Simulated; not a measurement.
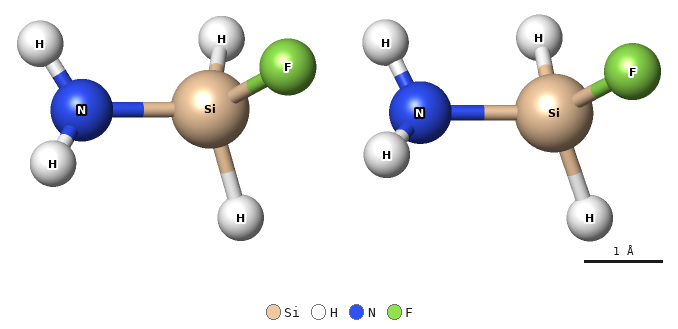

Two geometries of SiNH$_{4}$F, drawn at one scale. One is the start of a relaxation, the other its converged end. The picture is a ball-and-stick view, seen at a tilt.

Level of theory: RKS r2SCAN-D4/6-31G*. Settings: no spin polarisation; force threshold 0.03 eV/Å; at most 50 steps.

**Which of the two is the end point?**

The left one is the relaxed one. The run was meant to prepare an end point of a later path (reaction) calculation, from a guessed geometry; whether the relaxed structure still is that end point isn't judged here. The largest move after the best rigid fit is that of an H atom, 0.30 Å. Largest moves by element: H 0.30 Å, F 0.10 Å, Si 0.09 Å, N 0.05 Å. Among the contacts that change: N–Si 1.759 → 1.710 Å, H–Si 1.455 → 1.483 Å, H–Si 1.478 → 1.483 Å. Bond angles that change, for instance: H–Si–N 90.9° → 107.2°, Si–N–H 115.0° → 121.1°, H–Si–F 112.0° → 106.8°. Over 6 geometry steps the energy falls by 4.86 kcal/mol. Largest force component: 1.8 eV/Å at the start, 0.0023 eV/Å at the end.

Run time: a run of the r2SCAN-D4/6-31G* relaxation behind this (7 atoms in its input) needed 18 s on one thread of AMD EPYC 7R43 (Zen 3), with a peak memory of 0.15 GiB. The host was shared with other jobs. The program was a development build.
